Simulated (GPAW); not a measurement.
**Near-edge structure at the Se K edge of Se on a S site in VS2 monolayer**

What would an atomic-resolution core-loss or X-ray measurement see at and around this defect? System: Se on a S site in VS2 monolayer.

Method: X-ray absorption from dipole matrix elements to empty bands, plane-wave PAW PBE, in GPAW 26.7.0.

### Step 1. The structure

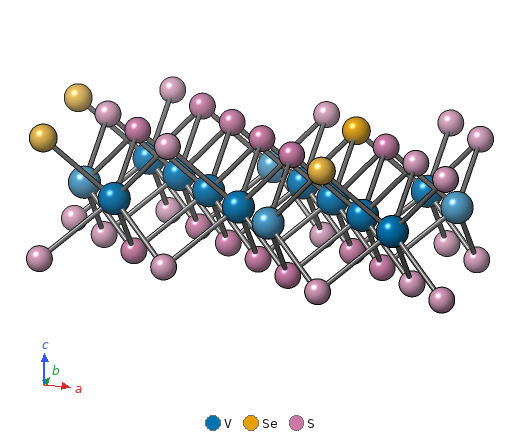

Start, viewed slightly off an axis; vanadium blue, selenium orange, sulfur pink. Some periodic images of atoms are drawn too.

The cell holds 21 atoms: 7 V, 1 Se and 13 S. Cell: a = 8.387 Å, b = 8.387 Å, c = 12.570 Å, α = 90.0°, β = 90.0°, γ = 120.0°. It derives from VS2. Se on a S site, neutral, in a 21-site supercell of VS2 monolayer. Vacuum lies along c.

### Step 2. Relaxation

The cell was built by hand, so its atoms are relaxed first: near-edge features follow bond lengths closely.

relax.py reads:

```python
import numpy as np
from ase import Atoms
from ase.parallel import parprint, paropen
from gpaw import GPAW, PW, FermiDirac, Mixer, MixerDif, setup_paths
from ase.optimize import BFGS

atoms = Atoms('V7SeS13',
    cell=[[-7.925, 2.74530053, 0],
     [1.585, -8.23590159, 0],
     [0, 0, 12.57]],
    scaled_positions=[[0, 0, 0.5],
     [0.4285714, 0.1428571, 0.5],
     [0.8571429, 0.2857143, 0.5],
     [0.2857143, 0.4285714, 0.5],
     [0.7142857, 0.5714286, 0.5],
     [0.1428571, 0.7142857, 0.5],
     [0.5714286, 0.8571429, 0.5],
     [0.7619048, 0.8095238, 0.6181384],
     [0.1904762, 0.952381, 0.6181384],
     [0.6190476, 0.0952381, 0.6181384],
     [0.047619, 0.2380952, 0.6181384],
     [0.4761905, 0.3809524, 0.6181384],
     [0.9047619, 0.5238095, 0.6181384],
     [0.3333333, 0.6666667, 0.6181384],
     [0.7619048, 0.8095238, 0.3818616],
     [0.1904762, 0.952381, 0.3818616],
     [0.6190476, 0.0952381, 0.3818616],
     [0.047619, 0.2380952, 0.3818616],
     [0.4761905, 0.3809524, 0.3818616],
     [0.9047619, 0.5238095, 0.3818616],
     [0.3333333, 0.6666667, 0.3818616]],
    pbc=True)
atoms.calc = GPAW(legacy_gpaw=True, mode=PW(400, force_complex_dtype=True), xc='PBE', setups={},
    kpts={'size': (2, 2, 1), 'gamma': True}, occupations=FermiDirac(0.08),
    charge=0, mixer=Mixer(0.05, 8, 50), maxiter=150,
    convergence={'density': 0.0001, 'eigenstates': 1e-6}, txt='relax.txt')
steps = []
opt = BFGS(atoms, logfile='-')
opt.attach(lambda: steps.append([atoms.get_potential_energy(), float(np.linalg.norm(atoms.get_forces(), axis=1).max())]))
done = opt.run(fmax=0.06, steps=35)
out = dict(done=bool(done), steps=steps, frac=atoms.get_scaled_positions().tolist())
import json
with paropen('out.json', 'w') as f:
    json.dump(out, f)
```

On the command line:

```bash
$ OMP_NUM_THREADS=1 mpirun -n 4 gpaw python relax.py
```

Numbers of over 12 decimals in the logs are rounded to 6 here.

The program printed:

```text
Input parameters:
  convergence: {density: 0.0001,
                eigenstates: 1e-06}
  kpts: {gamma: True,
         size: (2, 2, 1)}
  maxiter: 150
  mixer: {backend: pulay,
          beta: 0.05,
          method: separate,
          nmaxold: 8,
          weight: 50}
  mode: {ecut: 400.0,
         force_complex_dtype: True,
         name: pw}
  occupations: {fixmagmom: False,
                name: fermi-dirac,
[...]
19 S     0.01240   -0.00066   -0.03129
 20 S    -0.00659   -0.01038   -0.03103
Step     Time          Energy          fmax
BFGS:    0 23:10:54     -133.784172        2.525911
BFGS:    1 23:11:42     -133.908573        1.696966
BFGS:    2 23:12:31     -134.011802        0.458990
BFGS:    3 23:13:03     -134.021000        0.235197
[...]
BFGS:   10 23:16:48     -134.038978        0.061683
BFGS:   11 23:17:16     -134.039485        0.040220
[key lines of the parts left out:]
Converged after 8 iterations.
Dipole moment: (18.878305, -21.141528, 0.030478) |e|*Ang
Free energy:   -134.039485
Fermi level: -0.06316
```

Run time: 7.6 min. Hardware: 4 MPI ranks of Arm Neoverse V1, shared host; peak memory 0.56 GiB; 30 min of CPU time.

In 11 steps the energy fell by 251 meV (energies extrapolated to zero smearing) and the largest force to 0.040 eV/Å. Atom 8 (Se; the text counts from 1, the script from 0) is among those that moved most, by 0.18 Å.

### Step 3. The field without a hole

A plain self-consistent run shows whether there is a gap, which decides the set-up of the core-hole run.

scf.py reads:

```python
import numpy as np
from ase import Atoms
from ase.parallel import parprint, paropen
from gpaw import GPAW, PW, FermiDirac, Mixer, MixerDif, setup_paths
from gpaw.test import gen
setup_paths.insert(0, '.')
gen('Se', name='nch1s', xcname='PBE', corehole=(1, 0, 0), write_xml=True)
from gpaw.mpi import world
world.barrier()

atoms = Atoms('V7SeS13',
    cell=[[-7.925, 2.74530053, 0],
     [1.585, -8.23590159, 0],
     [0, 0, 12.57]],
    scaled_positions=[[0.0038373, 0.0029943, 0.4989285],
     [0.4285711, 0.1428568, 0.498878],
     [0.8573517, 0.2855906, 0.4990148],
     [0.2858374, 0.4289038, 0.4990162],
     [0.7134424, 0.5675913, 0.4989283],
     [0.1425244, 0.7140765, 0.4990152],
     [0.5684336, 0.8579854, 0.4989283],
     [0.7619049, 0.8095235, 0.6321709],
     [0.1913617, 0.9527079, 0.6174575],
     [0.6187196, 0.0957956, 0.6174573],
     [0.0485054, 0.2391211, 0.6175438],
     [0.4756317, 0.3800664, 0.6174578],
     [0.9049004, 0.5229221, 0.6175432],
     [0.3323073, 0.6665287, 0.6175436],
     [0.7619036, 0.8095239, 0.3856765],
     [0.1909185, 0.9521451, 0.3807996],
     [0.6192832, 0.0959162, 0.3808002],
     [0.0476639, 0.2386533, 0.3808808],
     [0.4755109, 0.3805093, 0.3808002],
     [0.9052745, 0.5237644, 0.3808813],
     [0.3327762, 0.6661536, 0.38088]],
    pbc=True)
atoms.calc = calc = GPAW(legacy_gpaw=True, mode=PW(400, force_complex_dtype=True), xc='PBE', setups={7: 'nch1s'},
    kpts={'size': (2, 2, 1), 'gamma': True}, occupations=FermiDirac(0.05),
    charge=0, mixer=Mixer(0.05, 8, 50), maxiter=150,
    convergence={'density': 0.0001, 'eigenstates': 1e-6}, txt='scf.txt')
energy = atoms.get_potential_energy() + calc.get_reference_energy()
ef = calc.get_fermi_level()
out = dict(energy=energy, fermi=ef, forces=atoms.get_forces().tolist())
parprint(f'all-electron energy {energy:.4f} eV, Fermi level {ef:.4f} eV')
ev = np.array([[calc.get_eigenvalues(k, s) for k in range(len(calc.get_ibz_k_points()))] for s in range(calc.get_number_of_spins())])
out['homo'], out['lumo'], out['counts'] = ev[ev < ef].max(), ev[ev > ef].min(), sorted(set((ev < ef).sum((0, 2)).tolist()))
out['filled'] = (ev[:, 0] < ef).sum(1).tolist()
import json
with paropen('out.json', 'w') as f:
    json.dump(out, f)
```

On the command line:

```bash
$ OMP_NUM_THREADS=1 mpirun -n 4 gpaw python scf.py
```

The program printed:

```text
Input parameters:
  convergence: {density: 0.0001,
                eigenstates: 1e-06}
  kpts: {gamma: True,
         size: (2, 2, 1)}
  maxiter: 150
  mixer: {backend: pulay,
          beta: 0.05,
          method: separate,
          nmaxold: 8,
          weight: 50}
  mode: {ecut: 400.0,
         force_complex_dtype: True,
         name: pw}
  occupations: {fixmagmom: False,
                name: fermi-dirac,
                width: 0.05}
  setups: {7: nch1s}
  xc: PBE

Initialize ...

[... PAW data sets ...]

Reference energy: -387996.060580  # eV

Spin-paired calculation

[... convergence settings ...]
Symmetries present (total): 1
  [... symmetry matrices ...]

4 k-points: 2 x 2 x 1 Monkhorst-Pack grid + [1/4,1/4,0.000000]
4 k-points in the irreducible part of the Brillouin zone
       k-points in crystal coordinates                weights
   0:     0.00000000    0.00000000    0.00000000          1/4
   1:     0.00000000    0.50000000    0.00000000          1/4
   2:     0.50000000    0.00000000    0.00000000          1/4
   3:     0.50000000    0.50000000    0.00000000          1/4

Wave functions: Plane wave expansion
  Cutoff energy: 400.000 eV
  Number of coefficients (min, max): 13907, 13962
  Pulay-stress correction: 0.000000 eV/Ang^3 (de/decut=0.000000)
  Using FFTW library
  Wavefunction extrapolation:
    Improved wavefunction reuse through dual PAW basis

Occupation numbers: Fermi-Dirac:
  width: 0.0500  # eV

Eigensolver
   Davidson(niter=2)

Densities:
  Coarse grid: 40*40*60 grid
  Fine grid: 80*80*120 grid
  Total Charge: 0.000000

Density mixing:
  Method: separate
  Backend: pulay
  Linear mixing parameter: 0.05
  old densities: 8
  Width of damping distribution: 1.1
  Damping of long wavelength oscillations: 50

[... Hamiltonian set-up ...]
Number of atoms: 21
Number of atomic orbitals: 147
Number of bands in calculation: 109
Number of valence electrons: 175
Bands to converge: occupied

... initialized

Initializing position-dependent things.

Density initialized from atomic densities
Creating initial wave functions:
  109 bands from LCAO basis set

                S

           S      S       S
            VSe     V      V
              V S   S V
                      S
           S    V S     V S
             S      S

                      S

Atomic positions and initial magnetic moments

Positions:
   0 V     -0.025665   -0.014126    6.271531    ( 0.0000,  0.0000,  0.0000)
   1 V     -3.169998    0.000002    6.270896    ( 0.0000,  0.0000,  0.0000)
   2 V     -6.341851    0.001592    6.272616    ( 0.0000,  0.0000,  0.0000)
   3 V     -1.585449   -2.747700    6.272634    ( 0.0000,  0.0000,  0.0000)
   4 V     -4.754399   -2.716012    6.271529    ( 0.0000,  0.0000,  0.0000)
   5 V      0.002305   -5.489791    6.272621    ( 0.0000,  0.0000,  0.0000)
   6 V     -3.144929   -5.505762    6.271529    ( 0.0000,  0.0000,  0.0000)
[...]
18 S     -3.165317   -1.828417    4.786659    ( 0.0000,  0.0000,  0.0000)
  19 S     -6.344134   -1.828421    4.787678    ( 0.0000,  0.0000,  0.0000)
  20 S     -1.581398   -4.572805    4.787662    ( 0.0000,  0.0000,  0.0000)

Unit cell:
           periodic     x           y           z      points  spacing
  1. axis:    yes   -7.925000    2.745301    0.000000    40     0.1816
  2. axis:    yes    1.585000   -8.235902    0.000000    40     0.1816
  3. axis:    yes    0.000000    0.000000   12.570000    60     0.2095

  Lengths:   8.387032   8.387032  12.570000
  Angles:   90.000000  90.000000 120.000000

Effective grid spacing dv^(1/3) = 0.1998

iter:   1  -136.247011
iter:   2  -136.630840   -0.25  -1.28
iter:   3  -135.939103   -1.02  -1.28
iter:   4  -133.987574   -1.05  -1.32
iter:   5  -134.297898   -1.07  -1.53
iter:   6  -134.083532   -2.01  -1.72
iter:   7  -133.952295   -2.08  -1.89
iter:   8  -133.937868   -2.56  -2.20
iter:   9  -133.904324c  -2.77  -2.32
iter:  10  -133.910754c  -3.46  -2.65
iter:  11  -133.905611c  -4.00  -2.61
iter:  12  -133.902825c  -3.84  -2.74
iter:  13  -133.902972c  -3.73  -2.90
iter:  14  -133.902870c  -4.40  -3.41
iter:  15  -133.902660c  -4.93  -3.49
iter:  16  -133.902559c  -5.39  -3.64
iter:  17  -133.902539c  -5.52  -3.80
iter:  18  -133.902581c  -5.69  -3.87
iter:  19  -133.902571c  -6.30c -4.01c

Converged after 19 iterations.

Dipole moment: (18.877919, -21.141723, 0.030596) |e|*Ang

Energy contributions relative to reference atoms: (reference = -387996.060580)

Kinetic:        +66.991554
Potential:      -82.249924
External:        +0.000000
XC:            -120.065495
Entropy (-ST):   -0.098376
Local:           +1.470482
SIC:             +0.000000
--------------------------
Free energy:   -133.951759
Extrapolated:  -133.902571

Showing only first 2 kpts
 Kpt  Band  Eigenvalues  Occupancy
  0    85     -0.17393    1.71696
  0    86     -0.17200    1.70744
  0    87     -0.17199    1.70740
  0    88     -0.14917    1.57424

  1    85     -0.28035    1.96152
  1    86     -0.27423    1.95661
  1    87      0.13382    0.02543
  1    88      0.15149    0.01793

Fermi level: -0.08379

No gap
No difference between direct/indirect transitions

Forces in eV/Ang:
  0 V     0.01456    0.00447    0.03929
  1 V     0.00003   -0.00001    0.02749
  2 V     0.00067    0.00419    0.02752
  3 V    -0.00393   -0.00155    0.02734
  4 V    -0.00335   -0.01482    0.03932
  5 V     0.00323   -0.00267    0.02738
  6 V    -0.01115    0.01035    0.03933
[...]
18 S    -0.01181    0.00158   -0.04240
 19 S     0.00663    0.00139   -0.04654
 20 S    -0.00203   -0.00645   -0.04634
Scalar-relativistic atomic PBE calculation for Se (Selenium, Z=34)
Core hole in 1s state (1s occupation: 2.0)
600 radial gridpoints.
|------------------------------------------------|
|------------------------------------------------|
[... the atom generator's iteration count ...]

Energy contributions:
-------------------------
Kinetic:    +2477.789467
XC:           -87.790224
Potential:  -4819.259293
-------------------------
Total:      -2429.260050

state      eigenvalue         ekin         rmax
-----------------------------------------------
1s^2.0 :  -459.242753   587.200225        0.029
2s^2.0 :   -59.035804   114.329805        0.165
2p^6.0 :   -51.951958   111.151680        0.132
3s^2.0 :    -7.842399    26.895981        0.502
3p^6.0 :    -5.622421    24.303443        0.500
3d^10.0:    -1.952373    19.200755        0.453
4s^2.0 :    -0.634914     3.625453        1.511
4p^4.0 :    -0.239319     2.237064        1.809
-----------------------------------------------
(units: Bohr and Hartree)

Generating PAW setup
Kinetic energy of the core from tauc = 2492.234148
Cutoffs:
rc(s)=1.600
rc(p)=1.900
rc(d)=1.600
rc(vbar)=1.440
rc(comp)=1.600
rc(nct)=1.900

Kinetic energy of the core states: 2461.590304
Charge: 0.0
Core electrons: 28.0
Valence electrons: 6.0
Pseudo-core charge: 1.078259
Shape function alpha=3.906
Pseudo-electron charge 7.368440
state    eigenvalue         norm
--------------------------------
4s(2) :    -0.634914     1.091049
*s    :     0.365086
4p(4) :    -0.239319     1.027021
*p    :     0.760681
*d    :     0.000000
--------------------------------

Diagonalizing with gridspacing h=0.050

state   all-electron     PAW
-------------------------------
4s:      -0.634914    -0.635422
4p:      -0.239319    -0.239692
*d:                    0.039336
*f:                    0.072876
-------------------------------
all-electron energy -388129.9632 eV, Fermi level -0.0838 eV
```

It took 70 s on 4 MPI ranks; peak memory 0.5 GiB.

The mesh shows no gap, so the system is treated as a metal and the core electron is put at the Fermi level (neutral cell).

### Step 4. Cell without a hole, the energy reference

The photon energy needs a difference of total energies, so the cell and mesh of the coming hole run are first run without a hole.

scf.py: that of step 3 with these lines changed.

```diff
@@ -37,3 +37,3 @@
 atoms.calc = calc = GPAW(legacy_gpaw=True, mode=PW(400, force_complex_dtype=True), xc='PBE', setups={7: 'nch1s'},
-    kpts={'size': (2, 2, 1), 'gamma': True}, occupations=FermiDirac(0.05),
+    kpts={'size': (2, 2, 1), 'gamma': True}, occupations=FermiDirac(0.1),
     charge=0, mixer=Mixer(0.05, 8, 50), maxiter=150,
```

The program printed:

```text
Input parameters:
  convergence: {density: 0.0001,
                eigenstates: 1e-06}
  kpts: {gamma: True,
         size: (2, 2, 1)}
  maxiter: 150
  mixer: {backend: pulay,
          beta: 0.05,
          method: separate,
          nmaxold: 8,
          weight: 50}
  mode: {ecut: 400.0,
         force_complex_dtype: True,
         name: pw}
  occupations: {fixmagmom: False,
                name: fermi-dirac,
[...]
4s(2) :    -0.634914     1.091049
*s    :     0.365086
4p(4) :    -0.239319     1.027021
*p    :     0.760681
*d    :     0.000000
--------------------------------

Diagonalizing with gridspacing h=0.050

state   all-electron     PAW
-------------------------------
4s:      -0.634914    -0.635422
4p:      -0.239319    -0.239692
*d:                    0.039336
*f:                    0.072876
-------------------------------
all-electron energy -388129.9356 eV, Fermi level -0.0607 eV
[key lines of the parts left out:]
Converged after 21 iterations.
Dipole moment: (18.878760, -21.141973, 0.030401) |e|*Ang
Free energy:   -134.128652
Fermi level: -0.06068
```

The job ended after 77 s (4 MPI ranks; peak memory 0.5 GiB).

Reference energy: -388129.936 eV with the cores included.

(Part 1 of 3 ends here.)

[Banner, clock and machine lines of the logs are left out without a mark of their own.]

[Logs are printed without paths, hosts, clocks, repeated set-up lines and the standing remarks that a program may print on its own settings, such as how far it seeks lower states.]

[Hosts, paths, dates, database ids (printed as entryN), source tags and the programs' standing remarks are cut or masked in the printed files.]

[Lists of maxima count a maximum above −3 eV only where it reaches 4 % of the highest in the window and stands out from its surroundings by 2 % of it (1.5 % where it reaches 55 %); shoulders and weaker maxima are passed over, and of the rest the first, up to two pre-edge ones and the few strongest are named.]
